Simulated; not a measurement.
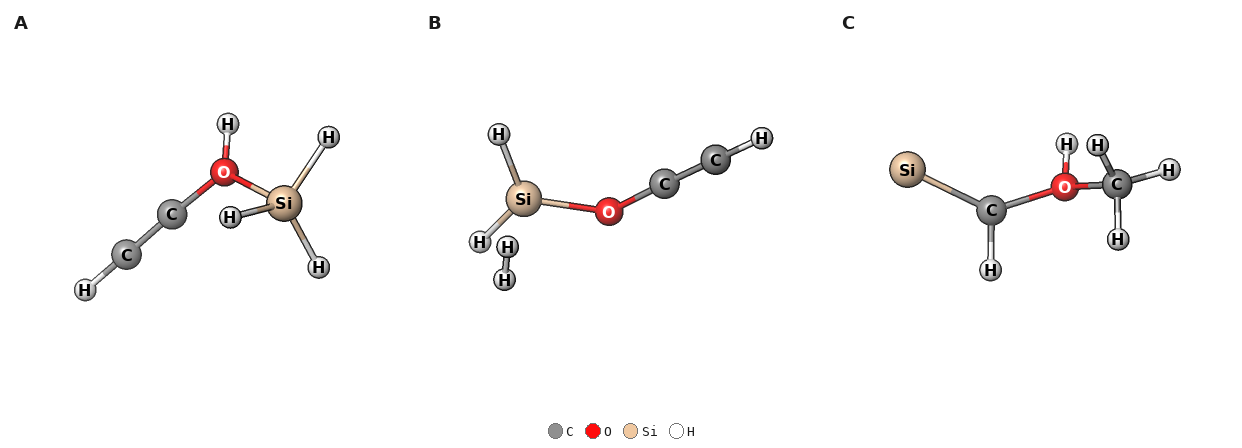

3 stationary structures of one formula. Charge +1, singlet. Geometries: PBE0-D4/def2-TZVP. Electronic energies: RHF-CCSD(T) (frozen core)/def2-TZVPP, without zero-point energy. No frequency run is at hand to confirm each as a minimum. Each is one conformer, not always the lowest.

### Which is lowest in energy, and by how much?

A is lowest; C lies 51.3 kJ/mol above it, B lies 62.1 kJ/mol above it.

Timing: 3 timed runs behind this (CCSD(T)/def2-TZVPP; inputs of 9 atoms) took 64 to 76 s of wall time each, on 2 threads of Arm Neoverse V1. The hosts were shared with other jobs. The program was a development build.
